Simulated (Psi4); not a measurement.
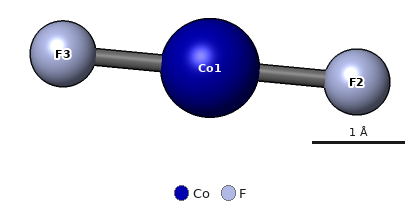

*The structure (ball-and-stick view, seen at an oblique angle; atoms are numbered from 1 in the order of the input). Sticks mark near contacts.*

# CoF2: optimise calculation

- system: CoF2, multiplicity 4
- method: SVWN-RPA/6-31G**, UKS (Psi4 1.11)

The run did not end well. The geometry comes from this level: GFN2-xTB.

## The input (job.inp)
```
memory 1.6 GB

molecule mol {
  0 4
  Co     0.000020     0.000010     0.000070
  F     -0.015840    -0.019580     1.616250
  F      0.015830     0.019570    -1.616320
}

set globals {
  basis 6-31G**
  reference uks
  geom_maxiter 60
  d_convergence 1e-06
  maxiter 100
  mom_start 5
}

result, w = optimize('svwn', return_wfn=True)
print_variables()
```

Run on 1 thread of Intel Xeon (Granite Rapids), 128 GiB of memory available, shared host.

Launch command:
```bash
psi4 job.inp job.out -n 1
```

## The program's output
```
Psi4 1.11 release

gradient() will perform analytic gradient computation.

   => Loading Basis Set <=

    Name: 6-31G**
    Role: ORBITAL
    Keyword: BASIS

         ---------------------------------------------------------
                                   SCF
                              UKS Reference
                        1 Threads,   1525 MiB Core
         ---------------------------------------------------------

  ==> Geometry <==

    Molecular point group: c1
    Full point group: C1v

    Geometry (in Angstrom), charge = 0, multiplicity = 4:

       Center              X                  Y                   Z               Mass
    ------------   -----------------  -----------------  -----------------  -----------------
         CO           0.000003916867     0.000011377120     0.000040987839    58.933194290000
         F            0.000003916867     0.000011377120     1.616417521973    18.998403162730
         F           -0.000016067017    -0.000046669037    -1.616544666567    18.998403162730

  Running in c1 symmetry.

  Rotational constants: A = 774588183.44224  B =      0.16979  C =      0.16979 [cm^-1]
  Rotational constants: A = 23221569545190.46094  B =   5090.12964  C =   5090.12964 [MHz]
  Nuclear repulsion =  172.356981708475871

  Charge       = 0
  Multiplicity = 4
  Electrons    = 45
  Nalpha       = 24
  Nbeta        = 21

  ==> Algorithm <==

  SCF Algorithm Type is DF.
  DIIS enabled.
  MOM enabled.
  Fractional occupation disabled.
  Guess Type is SAD.
  Energy threshold   = 1.00e-08
  Density threshold  = 1.00e-06
  Integral threshold = 1.00e-12

  ==> Primary Basis <==

  Basis Set: 6-31G**
    Blend: 6-31G**
    Number of shells: 24
    Number of basis functions: 69
    Number of Cartesian functions: 69
    Spherical Harmonics?: false
    Max angular momentum: 3

  ==> DFT Potential <==

   => LibXC <=

    Version 7.1.2

   => Composite Functional: SVWN <=

    Slater exchange
    Vosko, Wilk & Nusair (VWN5_RPA)

    Deriv               =              1
    GGA                 =          FALSE
    Meta                =          FALSE

    Exchange Hybrid     =          FALSE
    MP2 Hybrid          =          FALSE

   => Exchange Functionals <=

    1.0000         XC_LDA_X

   => Correlation Functionals <=

    1.0000   XC_LDA_C_VWN_RPA

   => LibXC Density Thresholds  <==

    XC_LDA_C_VWN_RPA:  1.00E-15
    XC_LDA_X:  1.00E-15

   => Molecular Quadrature <=

    Radial Scheme          =       TREUTLER
    Pruning Scheme         =           NONE
    Nuclear Scheme         =       TREUTLER

    Blocking Scheme        =         OCTREE
    BS radius alpha        =              1
    Pruning alpha          =              1
    Radial Points          =             75
    Spherical Points       =            302
    Total Points           =          65785
    Total Blocks           =            560
    Max Points             =            255
    Max Functions          =             68
    Weights Tolerance      =       1.00E-15

   => Loading Basis Set <=

    Name: (6-31G** AUX)
    Role: JKFIT
    Keyword: DF_BASIS_SCF

  ==> Integral Setup <==

  DFHelper Memory: AOs need 0.024 GiB; user supplied 1.091 GiB.
  SCF_SUBTYPE=INCORE selected. In-core MEM_DF algorithm will be used.
  Using in-core AOs.

  ==> MemDFJK: Density-Fitted J/K Matrices <==

    J tasked:                   Yes
    K tasked:                    No
    wK tasked:                   No
    Memory [MiB]:              1117
    Algorithm:                 Core
    Schwarz Cutoff:           1E-12
    Mask sparsity (%):       1.0502
    Fitting Condition:        1E-10

   => Auxiliary Basis Set <=

  Basis Set: (6-31G** AUX)
    Blend: CC-PVDZ-JKFIT + DEF2-UNIVERSAL-JKFIT
    Number of shells: 106
    Number of basis functions: 539
    Number of Cartesian functions: 539
    Spherical Harmonics?: false
    Max angular momentum: 6

  Cached 100.0% of DFT collocation blocks in 0.027 [GiB].

  Minimum eigenvalue in the overlap matrix is 1.5038086841E-03.
  Reciprocal condition number of the overlap matrix is 3.1208010075E-04.
    Using symmetric orthogonalization.

  ==> Pre-Iterations <==

  SCF Guess: Superposition of Atomic Densities via on-the-fly atomic UHF (no occupation information).

   -------------------------
    Irrep   Nso     Nmo
   -------------------------
     A         69      69
   -------------------------
    Total      69      69
   -------------------------

  ==> Iterations <==

                           Total Energy        Delta E     RMS |[F,P]|

   @DF-UKS iter SAD: -1578.15391753665403   -1.57815e+03   0.00000e+00
   @DF-UKS iter   1: -1572.87589609746965    5.27802e+00   6.78939e-02 DIIS/ADIIS
   @DF-UKS iter   2: -1527.28977481828588    4.55861e+01   1.64159e-01 ADIIS
   @DF-UKS iter   3: -1563.16636217508767   -3.58766e+01   7.46394e-02 DIIS/ADIIS
   @DF-UKS iter   4: -1579.29736459211335   -1.61310e+01   6.67632e-03 DIIS/ADIIS
   @DF-UKS iter   5: -1579.06964067901026    2.27724e-01   1.62729e-02 DIIS/ADIIS/MOM
   @DF-UKS iter   6: -1579.31816004800794   -2.48519e-01   8.50035e-03 DIIS/ADIIS/MOM
   @DF-UKS iter   7: -1579.33310972990489   -1.49497e-02   7.88725e-03 DIIS/ADIIS/MOM
   @DF-UKS iter   8: -1579.41198099889220   -7.88713e-02   8.51084e-04 DIIS/ADIIS/MOM
   @DF-UKS iter   9: -1578.15406006204262    1.25792e+00   1.55650e-02 DIIS/ADIIS/MOM
[... 81 lines of further cycles ...]
   @DF-UKS iter  91: -1508.08121783687034   -4.19934e+00   6.93920e-03 DIIS/ADIIS/MOM
   @DF-UKS iter  92: -1506.19000127354775    1.89122e+00   1.48291e-02 DIIS/ADIIS/MOM
   @DF-UKS iter  93: -1504.32864207585794    1.86136e+00   1.73819e-02 DIIS/ADIIS/MOM
   @DF-UKS iter  94: -1505.90244648141675   -1.57380e+00   1.23313e-02 DIIS/ADIIS/MOM
   @DF-UKS iter  95: -1508.41024520422457   -2.50780e+00   1.82801e-02 DIIS/ADIIS/MOM
   @DF-UKS iter  96: -1511.90071024924623   -3.49047e+00   1.19663e-02 DIIS/ADIIS/MOM
   @DF-UKS iter  97: -1539.65770061187231   -2.77570e+01   1.89123e-02 DIIS/ADIIS/MOM
   @DF-UKS iter  98: -1509.29407534936649    3.03636e+01   1.57213e-02 DIIS/ADIIS/MOM
   @DF-UKS iter  99: -1539.12466936700866   -2.98306e+01   2.55398e-02 DIIS/ADIIS/MOM
   @DF-UKS iter 100: -1505.63305401453977    3.34916e+01   1.20055e-02 DIIS/ADIIS/MOM

PsiException: Could not converge SCF iterations in 100 iterations.

  Failed to converge.

psi4.driver.p4util.exceptions.SCFConvergenceError: Could not converge SCF iterations in 100 iterations.

Printing out the relevant lines from the Psithon --> Python processed input file:
    core.set_global_option("REFERENCE", "uks")
    core.set_global_option("GEOM_MAXITER", 60)
    core.set_global_option("D_CONVERGENCE", 1e-06)
    core.set_global_option("MAXITER", 100)
    core.set_global_option("MOM_START", 5)
--> result, w = optimize('svwn', return_wfn=True)
    print_variables()

!-------------------------------------------------------!
!                                                       !
!  Could not converge SCF iterations in 100 iterations. !
!                                                       !
!-------------------------------------------------------!

    Psi4 run time: 0:00:12.76
```

## What the run reported

```tsv
quantity	value
outcome	not converged
wall time	14 s
peak memory	0.27 GiB
```

## Diagnosis

The run did not converge: “Could not converge SCF iterations in 100 iterations.” Its last values aren't those of a finished run. Also noted for this run: occupations held by overlap or a lasting level shift; may not be the lowest state.
